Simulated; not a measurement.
**C2H5FSeSi: geometry optimisation**

The task: find the minimum of C2H5FSeSi nearest to the start.

Computed with an electronic-structure code. Level: RKS r2SCAN-D4/def2-SVP.

## (1) The starting structure

SMILES `F[SiH]1CC[Se]1`, 10 atoms, charge 0, spin multiplicity 1.

Atoms are counted from 1 here; the program's logs count them from 0.

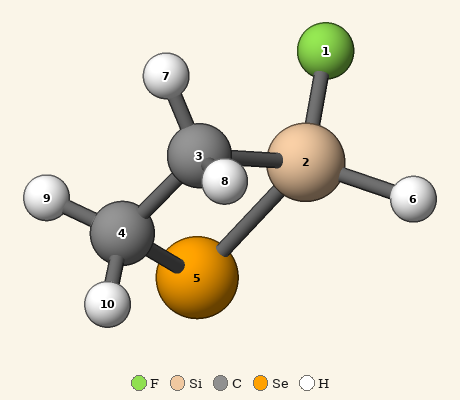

The starting geometry (fluorine green, silicon light orange, carbon grey, selenium orange, hydrogen white); atoms are numbered from 1 in the order of the file.

Geometry (Å):

```xyz
10

F    -2.1689   -0.8018   -1.2343
Si   -1.3300    0.1935   -0.2299
C     0.2036   -0.6082    0.5306
C     1.2580    0.3161   -0.1324
Se    0.1510    1.6002   -1.2416
H    -2.3813    0.7971    0.6551
H     0.3177   -1.6690    0.2273
H     0.2354   -0.5734    1.6387
H     1.9559   -0.2155   -0.8059
H     1.8416    0.9100    0.5953
```

## (2) Relaxation

input.yaml reads:

```yaml
crystal:
  periodic: [false, false, false]
  atoms:
    - { symbol: F, position_ang: [-2.1689, -0.801822, -1.23433] }
    - { symbol: Si, position_ang: [-1.330008, 0.19347, -0.229864] }
    - { symbol: C, position_ang: [0.203609, -0.608226, 0.53063] }
    - { symbol: C, position_ang: [1.257991, 0.316082, -0.132376] }
    - { symbol: Se, position_ang: [0.150976, 1.600189, -1.241583] }
    - { symbol: H, position_ang: [-2.38134, 0.79709, 0.655118] }
    - { symbol: H, position_ang: [0.317724, -1.668991, 0.227252] }
    - { symbol: H, position_ang: [0.235447, -0.573442, 1.638717] }
    - { symbol: H, position_ang: [1.955947, -0.215471, -0.805929] }
    - { symbol: H, position_ang: [1.841556, 0.910022, 0.595264] }
basis:
  gaussian: { orbitals: def2-SVP }
hamiltonian:
  xc: r2scan
  dispersion: d4
output:
  forces: true
relax:
  f_tol: 0.003
  max_steps: 120
```

Started as:

```bash
$ dft run input.yaml --threads 1 --pin off --max-ram 2560MiB --backend cpu --events-out ev --progress --plain --runs-dir out
```

Log:

```text
Warning: RAYON_NUM_THREADS=1 ignored (pool sized by the plan → 1); use --threads N
The last accepted step is kept in <dir> (removed where the run ends without a failure and the disk answers)
Engine: dft, aarch64-unknown-linux-gnu
Functional definition: r2SCAN
  parameter k0 = 0.174
  parameter k1 = 0.065
  parameter a1 = 4.9479
  exchange = r2scan_x(k0 = k0, k1 = k1, a1 = a1)
  correlation = r2scan_c
1296 factors; their error is unknown
mean field evaluation 1: about -78076.6715 eV, gradient 5.8e1 eV
mean field evaluation 2: about -78061.3765 eV, gradient 9.5e1 eV
mean field evaluation 4: about -78084.3176 eV, gradient 5.7e0 eV
mean field evaluation 8: about -78084.3965 eV, gradient 8.7e-2 eV
mean field evaluation 16: about -78084.2380 eV, gradient 2.0e-4 eV
mean field -78084.23801018 eV, -2869.5428194768 hartree, gradient 3.0e-5 eV, S^2 0.000000; 0 other end points of the search recorded, 0 dependent functions left out
the calculation of the forces begins
reference -78084.23801949 eV, -2869.5428198188 hartree; 37, 37 occupied and 80, 80 virtual orbitals, 1296 factors
relax step   1: F+E_penalty+E_count = -78084.29826109 eV  Δ(F+E_penalty+E_count) = +0.000e0 eV  max|allowed force component| = 2.791e-1 eV/Å  Δτ_max = 0.0000 Å  (28 SCF iters, accepted)
these checks for a lower state are left out or cut short: starts, cluster_reference, orbital_swaps, neighbouring_geometries, increment
1296 factors; their error is unknown
mean field -78084.24787294 eV, -2869.5431819265 hartree, gradient 2.0e-5 eV, S^2 0.000000; 0 other end points of the search recorded, 0 dependent functions left out
the calculation of the forces begins
reference -78084.24788223 eV, -2869.5431822677 hartree; 37, 37 occupied and 80, 80 virtual orbitals, 1296 factors
relax step   2: F+E_penalty+E_count = -78084.30817976 eV  Δ(F+E_penalty+E_count) = -9.919e-3 eV  max|allowed force component| = 1.637e-1 eV/Å  Δτ_max = 0.0116 Å  (32 SCF iters, accepted)
these checks for a lower state are left out or cut short: starts, cluster_reference, orbital_swaps, neighbouring_geometries, increment
1296 factors; their error is unknown
mean field evaluation 32: about -78084.2494 eV, gradient 2.0e-5 eV
mean field -78084.24941115 eV, -2869.5432384545 hartree, gradient 2.0e-5 eV, S^2 0.000000; 0 other end points of the search recorded, 0 dependent functions left out
the calculation of the forces begins
reference -78084.24942043 eV, -2869.5432387955 hartree; 37, 37 occupied and 80, 80 virtual orbitals, 1296 factors
relax step   3: F+E_penalty+E_count = -78084.30973954 eV  Δ(F+E_penalty+E_count) = -1.560e-3 eV  max|allowed force component| = 3.815e-2 eV/Å  Δτ_max = 0.0097 Å  (32 SCF iters, accepted)
these checks for a lower state are left out or cut short: starts, cluster_reference, orbital_swaps, neighbouring_geometries, increment
1296 factors; their error is unknown
mean field -78084.24953830 eV, -2869.5432431271 hartree, gradient 2.0e-5 eV, S^2 0.000000; 0 other end points of the search recorded, 0 dependent functions left out
the calculation of the forces begins
reference -78084.24954758 eV, -2869.5432434682 hartree; 37, 37 occupied and 80, 80 virtual orbitals, 1296 factors
relax step   4: F+E_penalty+E_count = -78084.30987624 eV  Δ(F+E_penalty+E_count) = -1.367e-4 eV  max|allowed force component| = 1.506e-2 eV/Å  Δτ_max = 0.0034 Å  (32 SCF iters, accepted)
these checks for a lower state are left out or cut short: starts, cluster_reference, orbital_swaps, neighbouring_geometries, increment
1296 factors; their error is unknown
mean field -78084.24956669 eV, -2869.5432441706 hartree, gradient 8.3e-6 eV, S^2 0.000000; 0 other end points of the search recorded, 0 dependent functions left out
the calculation of the forces begins
reference -78084.24957597 eV, -2869.5432445117 hartree; 37, 37 occupied and 80, 80 virtual orbitals, 1296 factors
relax step   5: F+E_penalty+E_count = -78084.30990065 eV  Δ(F+E_penalty+E_count) = -2.441e-5 eV  max|allowed force component| = 6.251e-3 eV/Å  Δτ_max = 0.0017 Å  (23 SCF iters, accepted)
these checks for a lower state are left out or cut short: starts, cluster_reference, orbital_swaps, neighbouring_geometries, increment
1296 factors; their error is unknown
mean field -78084.24957769 eV, -2869.5432445747 hartree, gradient 2.0e-5 eV, S^2 0.000000; 0 other end points of the search recorded, 0 dependent functions left out
the calculation of the forces begins
reference -78084.24958697 eV, -2869.5432449159 hartree; 37, 37 occupied and 80, 80 virtual orbitals, 1296 factors
relax step   6: F+E_penalty+E_count = -78084.30991102 eV  Δ(F+E_penalty+E_count) = -1.036e-5 eV  max|allowed force component| = 5.513e-3 eV/Å  Δτ_max = 0.0037 Å  (32 SCF iters, accepted)
these checks for a lower state are left out or cut short: starts, cluster_reference, orbital_swaps, neighbouring_geometries, increment
1296 factors; their error is unknown
mean field -78084.24959014 eV, -2869.5432450325 hartree, gradient 2.0e-5 eV, S^2 0.000000; 0 other end points of the search recorded, 0 dependent functions left out
the calculation of the forces begins
reference -78084.24959943 eV, -2869.5432453737 hartree; 37, 37 occupied and 80, 80 virtual orbitals, 1296 factors
relax step   7: F+E_penalty+E_count = -78084.30992204 eV  Δ(F+E_penalty+E_count) = -1.103e-5 eV  max|allowed force component| = 6.351e-3 eV/Å  Δτ_max = 0.0035 Å  (32 SCF iters, accepted)
these checks for a lower state are left out or cut short: starts, cluster_reference, orbital_swaps, neighbouring_geometries, increment
1296 factors; their error is unknown
mean field evaluation 64: about -78084.2496 eV, gradient 1.6e-3 eV
mean field -78084.24960538 eV, -2869.5432455923 hartree, gradient 2.0e-5 eV, S^2 0.000000; 0 other end points of the search recorded, 0 dependent functions left out
the calculation of the forces begins
reference -78084.24961467 eV, -2869.5432459336 hartree; 37, 37 occupied and 80, 80 virtual orbitals, 1296 factors
relax step   8: F+E_penalty+E_count = -78084.30993547 eV  Δ(F+E_penalty+E_count) = -1.342e-5 eV  max|allowed force component| = 7.300e-3 eV/Å  Δτ_max = 0.0053 Å  (32 SCF iters, accepted)
these checks for a lower state are left out or cut short: starts, cluster_reference, orbital_swaps, neighbouring_geometries, increment
1296 factors; their error is unknown
mean field -78084.24956863 eV, -2869.5432442419 hartree, gradient 2.1e-5 eV, S^2 0.000000; 0 other end points of the search recorded, 0 dependent functions left out
the calculation of the forces begins
reference -78084.24957794 eV, -2869.5432445839 hartree; 37, 37 occupied and 80, 80 virtual orbitals, 1296 factors
relax step   9: F+E_penalty+E_count = -78084.30987455 eV  Δ(F+E_penalty+E_count) = +6.091e-5 eV  max|allowed force component| = 4.743e-2 eV/Å  Δτ_max = 0.0603 Å  (31 SCF iters, rejected (line search))
these checks for a lower state are left out or cut short: starts, cluster_reference, orbital_swaps, neighbouring_geometries, increment
1296 factors; their error is unknown
mean field -78084.24970297 eV, -2869.5432491787 hartree, gradient 2.0e-5 eV, S^2 0.000000; 0 other end points of the search recorded, 0 dependent functions left out
the calculation of the forces begins
reference -78084.24971227 eV, -2869.5432495203 hartree; 37, 37 occupied and 80, 80 virtual orbitals, 1296 factors
relax step  10: F+E_penalty+E_count = -78084.31002149 eV  Δ(F+E_penalty+E_count) = -8.603e-5 eV  max|allowed force component| = 1.561e-2 eV/Å  Δτ_max = 0.0296 Å  (30 SCF iters, accepted)
these checks for a lower state are left out or cut short: starts, cluster_reference, orbital_swaps, neighbouring_geometries, increment
1296 factors; their error is unknown
mean field -78084.24965499 eV, -2869.5432474156 hartree, gradient 2.1e-5 eV, S^2 0.000000; 0 other end points of the search recorded, 0 dependent functions left out
the calculation of the forces begins
reference -78084.24966430 eV, -2869.5432477577 hartree; 37, 37 occupied and 80, 80 virtual orbitals, 1296 factors
relax step  11: F+E_penalty+E_count = -78084.30995272 eV  Δ(F+E_penalty+E_count) = +6.877e-5 eV  max|allowed force component| = 5.437e-2 eV/Å  Δτ_max = 0.0507 Å  (30 SCF iters, rejected (line search))
these checks for a lower state are left out or cut short: starts, cluster_reference, orbital_swaps, neighbouring_geometries, increment
1296 factors; their error is unknown
mean field -78084.24981894 eV, -2869.5432534404 hartree, gradient 2.1e-5 eV, S^2 0.000000; 0 other end points of the search recorded, 0 dependent functions left out
the calculation of the forces begins
reference -78084.24982824 eV, -2869.5432537823 hartree; 37, 37 occupied and 80, 80 virtual orbitals, 1296 factors
relax step  12: F+E_penalty+E_count = -78084.31012785 eV  Δ(F+E_penalty+E_count) = -1.064e-4 eV  max|allowed force component| = 2.429e-2 eV/Å  Δτ_max = 0.0246 Å  (30 SCF iters, accepted)
these checks for a lower state are left out or cut short: starts, cluster_reference, orbital_swaps, neighbouring_geometries, increment
1296 factors; their error is unknown
mean field evaluation 96: about -78084.4086 eV, gradient 2.5e-2 eV
mean field -78084.24986136 eV, -2869.5432549994 hartree, gradient 2.1e-5 eV, S^2 0.000000; 0 other end points of the search recorded, 0 dependent functions left out
the calculation of the forces begins
reference -78084.24987067 eV, -2869.5432553416 hartree; 37, 37 occupied and 80, 80 virtual orbitals, 1296 factors
relax step  13: F+E_penalty+E_count = -78084.31015467 eV  Δ(F+E_penalty+E_count) = -2.682e-5 eV  max|allowed force component| = 5.730e-2 eV/Å  Δτ_max = 0.0483 Å  (30 SCF iters, accepted)
these checks for a lower state are left out or cut short: starts, cluster_reference, orbital_swaps, neighbouring_geometries, increment
1296 factors; their error is unknown
mean field -78084.25000619 eV, -2869.5432603220 hartree, gradient 2.0e-5 eV, S^2 0.000000; 0 other end points of the search recorded, 0 dependent functions left out
the calculation of the forces begins
reference -78084.25001550 eV, -2869.5432606641 hartree; 37, 37 occupied and 80, 80 virtual orbitals, 1296 factors
relax step  14: F+E_penalty+E_count = -78084.31029671 eV  Δ(F+E_penalty+E_count) = -1.420e-4 eV  max|allowed force component| = 5.083e-2 eV/Å  Δτ_max = 0.0118 Å  (32 SCF iters, accepted)
these checks for a lower state are left out or cut short: starts, cluster_reference, orbital_swaps, neighbouring_geometries, increment
1296 factors; their error is unknown
mean field -78084.25041486 eV, -2869.5432753401 hartree, gradient 2.0e-5 eV, S^2 0.000000; 0 other end points of the search recorded, 0 dependent functions left out
the calculation of the forces begins
reference -78084.25042417 eV, -2869.5432756822 hartree; 37, 37 occupied and 80, 80 virtual orbitals, 1296 factors
relax step  15: F+E_penalty+E_count = -78084.31071885 eV  Δ(F+E_penalty+E_count) = -4.221e-4 eV  max|allowed force component| = 1.951e-2 eV/Å  Δτ_max = 0.0172 Å  (31 SCF iters, accepted)
these checks for a lower state are left out or cut short: starts, cluster_reference, orbital_swaps, neighbouring_geometries, increment
1296 factors; their error is unknown
mean field -78084.25060728 eV, -2869.5432824114 hartree, gradient 2.0e-5 eV, S^2 0.000000; 0 other end points of the search recorded, 0 dependent functions left out
the calculation of the forces begins
reference -78084.25061659 eV, -2869.5432827536 hartree; 37, 37 occupied and 80, 80 virtual orbitals, 1296 factors
relax step  16: F+E_penalty+E_count = -78084.31090049 eV  Δ(F+E_penalty+E_count) = -1.816e-4 eV  max|allowed force component| = 9.380e-3 eV/Å  Δτ_max = 0.0261 Å  (30 SCF iters, accepted)
these checks for a lower state are left out or cut short: starts, cluster_reference, orbital_swaps, neighbouring_geometries, increment
1296 factors; their error is unknown
mean field evaluation 128: about -78084.2506 eV, gradient 1.9e-5 eV
mean field -78084.25056283 eV, -2869.5432807779 hartree, gradient 2.0e-5 eV, S^2 0.000000; 0 other end points of the search recorded, 0 dependent functions left out
the calculation of the forces begins
reference -78084.25057215 eV, -2869.5432811204 hartree; 37, 37 occupied and 80, 80 virtual orbitals, 1296 factors
relax step  17: F+E_penalty+E_count = -78084.31084161 eV  Δ(F+E_penalty+E_count) = +5.889e-5 eV  max|allowed force component| = 3.492e-2 eV/Å  Δτ_max = 0.0565 Å  (30 SCF iters, rejected (line search))
these checks for a lower state are left out or cut short: starts, cluster_reference, orbital_swaps, neighbouring_geometries, increment
1296 factors; their error is unknown
mean field -78084.25072590 eV, -2869.5432867708 hartree, gradient 1.9e-5 eV, S^2 0.000000; 0 other end points of the search recorded, 0 dependent functions left out
the calculation of the forces begins
reference -78084.25073521 eV, -2869.5432871130 hartree; 37, 37 occupied and 80, 80 virtual orbitals, 1296 factors
relax step  18: F+E_penalty+E_count = -78084.31101177 eV  Δ(F+E_penalty+E_count) = -1.113e-4 eV  max|allowed force component| = 6.704e-3 eV/Å  Δτ_max = 0.0275 Å  (30 SCF iters, accepted)
these checks for a lower state are left out or cut short: starts, cluster_reference, orbital_swaps, neighbouring_geometries, increment
1296 factors; their error is unknown
mean field -78084.25074709 eV, -2869.5432875493 hartree, gradient 1.9e-5 eV, S^2 0.000000; 0 other end points of the search recorded, 0 dependent functions left out
the calculation of the forces begins
reference -78084.25075640 eV, -2869.5432878915 hartree; 37, 37 occupied and 80, 80 virtual orbitals, 1296 factors
relax step  19: F+E_penalty+E_count = -78084.31103095 eV  Δ(F+E_penalty+E_count) = -1.918e-5 eV  max|allowed force component| = 5.520e-3 eV/Å  Δτ_max = 0.0148 Å  (31 SCF iters, accepted)
these checks for a lower state are left out or cut short: starts, cluster_reference, orbital_swaps, neighbouring_geometries, increment
1296 factors; their error is unknown
mean field -78084.25075030 eV, -2869.5432876674 hartree, gradient 1.1e-5 eV, S^2 0.000000; 0 other end points of the search recorded, 0 dependent functions left out
the calculation of the forces begins
reference -78084.25075961 eV, -2869.5432880097 hartree; 37, 37 occupied and 80, 80 virtual orbitals, 1296 factors
relax step  20: F+E_penalty+E_count = -78084.31103584 eV  Δ(F+E_penalty+E_count) = -4.898e-6 eV  max|allowed force component| = 7.098e-3 eV/Å  Δτ_max = 0.0017 Å  (24 SCF iters, accepted)
these checks for a lower state are left out or cut short: starts, cluster_reference, orbital_swaps, neighbouring_geometries, increment
1296 factors; their error is unknown
mean field -78084.25075473 eV, -2869.5432878301 hartree, gradient 2.6e-5 eV, S^2 0.000000; 0 other end points of the search recorded, 0 dependent functions left out
the calculation of the forces begins
reference -78084.25076404 eV, -2869.5432881723 hartree; 37, 37 occupied and 80, 80 virtual orbitals, 1296 factors
relax step  21: F+E_penalty+E_count = -78084.31103963 eV  Δ(F+E_penalty+E_count) = -3.788e-6 eV  max|allowed force component| = 7.387e-4 eV/Å  Δτ_max = 0.0008 Å  (21 SCF iters, accepted)
1296 factors; their error is unknown
mean field evaluation 160: about -78084.1244 eV, gradient 9.8e0 eV
mean field -78084.25075473 eV, -2869.5432878301 hartree, gradient 2.6e-5 eV, S^2 0.000000; 1 other end points of the search recorded, 0 dependent functions left out
the calculation of the forces begins
reference -78084.25076404 eV, -2869.5432881723 hartree; 37, 37 occupied and 80, 80 virtual orbitals, 1296 factors
Total energy: -78084.31104895 eV, -2869.5455036018 hartree
Atom 0 at    -2.255856    -0.797257    -1.114183 Å, force     0.000638     0.000103     0.000086 eV/Å
Atom 1 at    -1.318950     0.196278    -0.226100 Å, force    -0.000569     0.000210     0.000100 eV/Å
Atom 2 at     0.202484    -0.632809     0.498767 Å, force     0.000410    -0.000411    -0.000335 eV/Å
Atom 3 at     1.247736     0.336062    -0.102771 Å, force    -0.000017     0.000370     0.000285 eV/Å
Atom 4 at     0.164936     1.457687    -1.386117 Å, force    -0.000434    -0.000359     0.000274 eV/Å
Atom 5 at    -2.272480     0.902359     0.672520 Å, force     0.000739    -0.000233    -0.000381 eV/Å
Atom 6 at     0.308092    -1.646462     0.077106 Å, force    -0.000563     0.000379    -0.000002 eV/Å
Atom 7 at     0.265505    -0.721472     1.595413 Å, force    -0.000102     0.000105     0.000141 eV/Å
Atom 8 at     2.058420    -0.157740    -0.656978 Å, force    -0.000141     0.000005     0.000022 eV/Å
Atom 9 at     1.683116     1.012256     0.645243 Å, force     0.000040    -0.000169    -0.000190 eV/Å
Dipole moment:     0.270285    -0.117988     0.408251 e Å
```

It took 2.8 min on 1 thread of Arm Neoverse V2, shared host; peak memory 0.19 GiB.

The steps of the relaxation:

| step | energy from step 1 (eV) | largest force component (eV/Å) |
| --- | --- | --- |
| 1 | 0.0000 | 0.2791 |
| 2 | -0.0099 | 0.1637 |
| 3 | -0.0115 | 0.0382 |
| 4 | -0.0116 | 0.0151 |
| 5 | -0.0116 | 0.0063 |
| 6 | -0.0117 | 0.0055 |
| 7 | -0.0117 | 0.0064 |
| 8 | -0.0117 | 0.0073 |
| 9 | -0.0116 | 0.0474 |
| 10 | -0.0118 | 0.0156 |
| 11 | -0.0117 | 0.0544 |
| 12 | -0.0119 | 0.0243 |
| 13 | -0.0119 | 0.0573 |
| 14 | -0.0120 | 0.0508 |
| 15 | -0.0125 | 0.0195 |
| 16 | -0.0126 | 0.0094 |
| 17 | -0.0126 | 0.0349 |
| 18 | -0.0128 | 0.0067 |
| 19 | -0.0128 | 0.0055 |
| 20 | -0.0128 | 0.0071 |
| 21 | -0.0128 | 0.0007 |

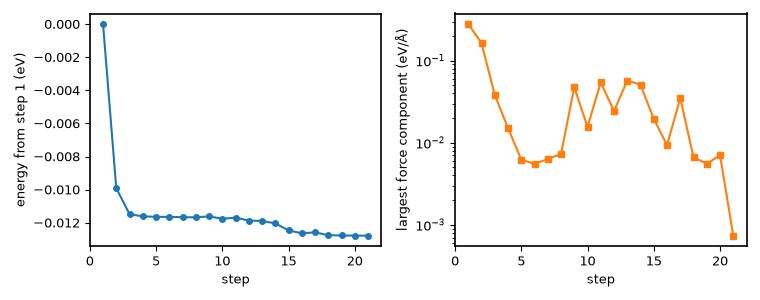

Energy and largest force along the relaxation.

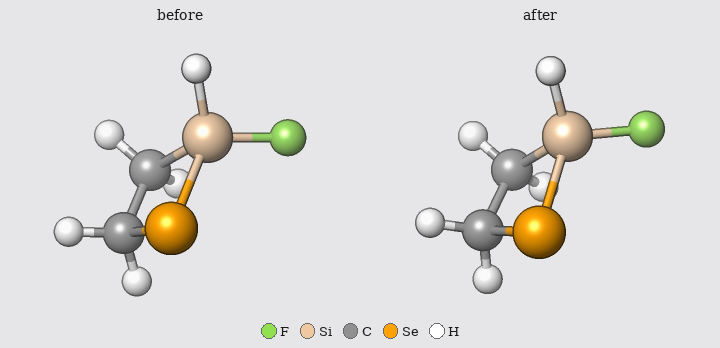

The geometry before (left) and after (right).

Bonds that changed most:

| bond | before (Å) | after (Å) | change (Å) |
| --- | --- | --- | --- |
| F1–Si2 | 1.644 | 1.629 | -0.015 |
| Si2–H6 | 1.501 | 1.488 | -0.013 |
| Si2–Se5 | 2.279 | 2.267 | -0.013 |
| Si2–C3 | 1.890 | 1.878 | -0.012 |
| C4–H10 | 1.106 | 1.098 | -0.007 |
| C3–H8 | 1.109 | 1.102 | -0.007 |
| C4–H9 | 1.106 | 1.099 | -0.007 |
| C4–Se5 | 2.026 | 2.019 | -0.007 |

## (3) Outcome

```
             quantity      value
        energy gained  0.0128 eV
root mean square move    0.145 Å
        dipole moment     2.42 D
```

What this shows: Bond lengths: F1–Si2 1.629 Å, Si2–C3 1.878 Å, Si2–Se5 2.267 Å, Si2–H6 1.488 Å, C3–C4 1.547 Å, C3–H7 1.103 Å, C3–H8 1.102 Å, C4–Se5 2.019 Å, C4–H9 1.099 Å, C4–H10 1.098 Å. Angles: F1–Si2–C3 114.0°, F1–Si2–Se5 115.9°, F1–Si2–H6 104.5°, C3–Si2–Se5 85.0°, C3–Si2–H6 119.7°, Se5–Si2–H6 117.7°, Si2–C3–C4 96.9°, Si2–C3–H7 109.6°, Si2–C3–H8 117.8°, C4–C3–H7 111.2°, C4–C3–H8 113.5°, H7–C3–H8 107.5°, C3–C4–Se5 103.5°, C3–C4–H9 114.4°, C3–C4–H10 112.9°, Se5–C4–H9 108.9°, Se5–C4–H10 107.7°, H9–C4–H10 109.1° and more. No frequencies were computed here.
